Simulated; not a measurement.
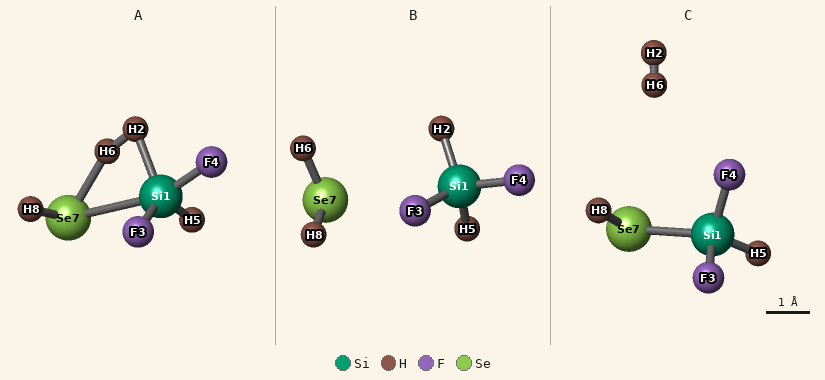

Three geometries of SiH$_{4}$SeF$_{2}$: a saddle point and the two minima that it joins, in shuffled order. A ball-and-stick model, seen at a tilt. Sticks join atoms that are closer than about 1.2 times the sum of their covalent radii (a little more with hydrogen).

Stationary points at PBE0-D4/def2-TZVP, single-point energies with CCSD(T)/CBS, wB97M-V, SPW92 (LDA), PBE-D4 (def2-TZVPP where no basis is named). The energies are electronic, without zero-point or thermal terms, and both ends are the minima reached downhill from the saddle, with any fragments still in contact. CCSD(T)/CBS stands for a frozen-core estimate: MP2 correlation extrapolated from def2-TZVPP and def2-QZVPP, CCSD(T) minus MP2 from the smaller set.

Identify the saddle point and describe the reaction.

Frame A is the saddle point. Counted by bonded pieces, B holds H₂Se + SiH₂F₂ and C holds H₂ + SiH₂SeF₂. From B over the saddle to C, bonds form: Si1–Se7 (3.62 → 2.56 → 2.25 Å), H2–H6 (3.34 → 0.95 → 0.75 Å). Bonds break: Si1–H2 (1.47 → 1.69 → 4.56 Å), H6–Se7 (1.47 → 1.89 → 3.41 Å). The saddle has one imaginary mode, 915i cm⁻¹. With CCSD(T)/CBS the barrier is 46.3 kcal/mol from B and 54.4 kcal/mol from C, and C lies 8.1 kcal/mol below B.

```tsv
level	barrier from B (kcal/mol)	barrier from C (kcal/mol)	C less B (kcal/mol)
CCSD(T)/CBS	46.3	54.4	−8.1
wB97M-V	45.8	53.4	−7.6
SPW92 (LDA)	28.5	36.1	−7.6
PBE-D4	35.5	44.7	−9.2
```

Against CCSD(T)/CBS, wB97M-V comes closest on the barrier from B (−0.5 kcal/mol) and SPW92 (LDA) misses most (−17.8 kcal/mol).

Limits of the set-up: the start holds two separate molecules, 3.0 Å apart at their closest, whose relative position is a soft coordinate.

Cost: 12 of the runs behind this (inputs of 8 atoms) took 0.65 to 62 s of wall time each (median 2.5 s), on 4 threads of Intel Xeon Platinum 8488C. Of these: PBE-D4/def2-TZVPP (3 runs), 1 to 1.1 s each; wB97M-V/def2-TZVPP (3 runs), 3.8 to 4 s each; PBE0-D4/def2-TZVP vibrational analysis (3 runs), 58 to 62 s each. Launch command: `dft run in.yaml --threads 4 --pin off --events-out ev --progress --plain --max-ram 9574MiB`. This isn't a like-for-like benchmark. The hosts were shared, and the program was a development build.
